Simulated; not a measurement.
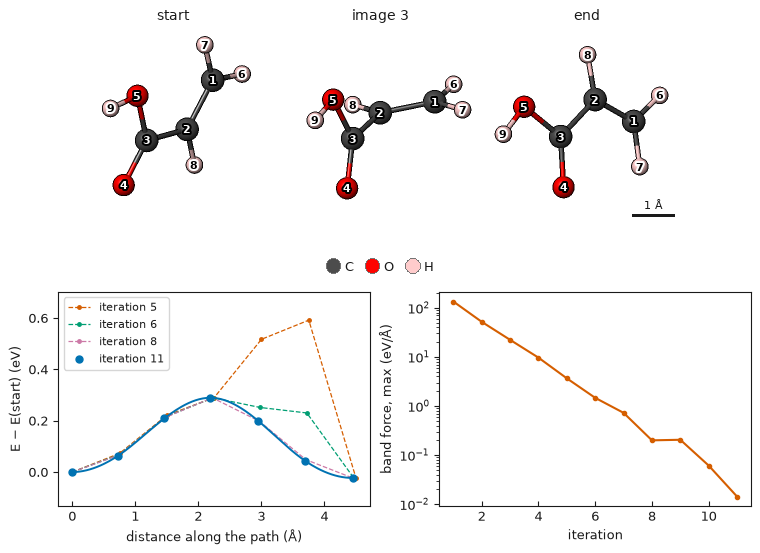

NEB run on C$_{3}$H$_{4}$O$_{2}$. Images are numbered from 0 (start) to 6 (end). The plot follows the band through its iterations. A ball-and-stick model, seen from a free direction.

All numbers below come from RKS PBE0-D4/6-31G* in the program. Settings: 5 movable images; climbing image; force threshold 0.03 eV/Å; iteration limit 60; starting path through a guess of the saddle point.

Did the band converge, and can the barrier be trusted?

Answer. The result is final at these settings. The band converged in 11 iterations. The largest component of the band force went from 130 to 0.014 eV/Å. The climbing image converged on the top of the path. Its vibrational analysis gives one imaginary mode (153i cm⁻¹), as a transition state must have. The first iteration put the highest image at 33.359 eV. The highest point, image 3, lies 0.290 eV above the start and 0.312 eV above the end; the end is at −0.023 eV relative to the start.

Wall times: PBE0-D4/6-31G* vibrational analysis, 1.9 min; PBE0-D4/6-31G* path search (9 atoms), 3 min. They ran on one thread of Arm Neoverse V1. Each time covers all that its run computed. The hosts were shared, and the program was a development build.
